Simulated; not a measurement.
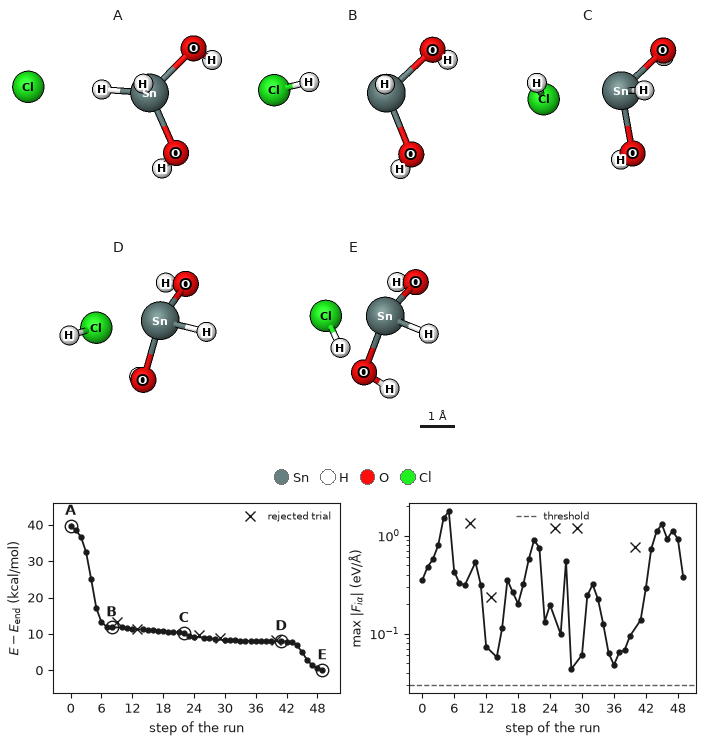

Frames of a relaxation of SnH$_{4}$O$_{2}$Cl (multiplicity 2), marked on the history of the run. A ball-and-stick model, seen at a tilt.

The run was meant to prepare an end point of a later path (reaction) calculation, from a guessed geometry; whether the relaxed structure still is that end point isn't judged here.

The calculation used UKS B3LYP-D4/def2-SVP. Settings: collinear spin; force threshold 0.03 eV/Å; at most 50 steps.

Q: What happens along the run?

A: The relaxation stopped without meeting its thresholds, so the last structure isn't shown to be converged. It used up its limit of 50 steps. The largest move after the best rigid fit is that of the Cl atom, 1.89 Å. Largest moves by element: Cl 1.89 Å, H 1.61 Å, O 1.46 Å, Sn 0.75 Å. Some distances before and after: Cl–H 2.558 → 1.352 Å, H–Sn 1.738 → 2.832 Å, O–Sn 1.992 → 2.071 Å, H–Sn 1.708 → 1.762 Å. New bonds form, among them: Cl–H (2.56 → 1.35 Å). Bonds break, among them: H–Sn (1.74 → 2.83 Å). Among the angles between lasting bonds that change: O–Sn–O 107.2° → 101.5°, H–Sn–O 109.5° → 106.0°, Sn–O–H 112.2° → 109.7°. Among other motions, groups turn about O–Sn by about 170°. After 44 accepted moves (49 points after the start) the energy has fallen by 39.7 kcal/mol. Largest force component: 0.35 eV/Å at the start, 0.38 eV/Å at the end. The line search rejected the trial steps at points 9, 13, 25, 29, 40 of the run, counted from 0. From step 0 to 8: an H atom moves most (0.96 Å), energy −27.9 kcal/mol. From step 8 to 22: the Cl atom moves most (1.17 Å), energy −1.58 kcal/mol. From step 22 to 41: an H atom moves most (0.96 Å), energy −2.23 kcal/mol. From step 41 to 49: an H atom moves most (1.04 Å), energy −7.99 kcal/mol.

```
step  E − E(0), kcal/mol  largest force component, eV/Å      note
   0                0.00                         0.3492          
   1               -1.22                         0.4779          
   2               -3.01                         0.5716          
   3               -7.20                         0.7955          
   4              -14.73                         1.4981          
   5              -22.63                         1.7642          
   6              -26.51                         0.4296          
   7              -27.68                         0.3260          
   8              -27.90                         0.3115          
   9              -26.31                         1.3565  rejected
  10              -27.92                         0.5344          
  12              -28.42                         0.0736          
  14              -28.48                         0.0575          
  16              -28.66                         0.3533          
  18              -28.85                         0.2020          
  20              -29.21                         0.5709          
  22              -29.49                         0.7534          
  24              -30.47                         0.1962          
  26              -30.75                         0.0986          
  28              -31.21                         0.0435          
  31              -31.46                         0.2448          
  33              -31.54                         0.2248          
  35              -31.63                         0.0631          
  37              -31.66                         0.0643          
  39              -31.67                         0.0944          
  41              -31.72                         0.1368          
  43              -32.01                         0.7322          
  45              -34.64                         1.3012          
  47              -38.33                         1.1148          
  49              -39.72                         0.3781
```

Limits of the set-up: the start holds two separate molecules, 2.6 Å apart at their closest, whose relative position is a soft coordinate.

Cost: the B3LYP-D4/def2-SVP relaxation behind this (8 atoms in its input) lasted 3.3 min of wall time on 4 threads of AMD EPYC 7R43 (Zen 3), with a peak memory of 0.32 GiB. Command: `dft run input.yaml --threads 4 --pin off --max-ram 5120MiB --backend cpu --events-out ev --progress --plain --runs-dir out`. The host was shared, so the time is rough. The program was a development build.
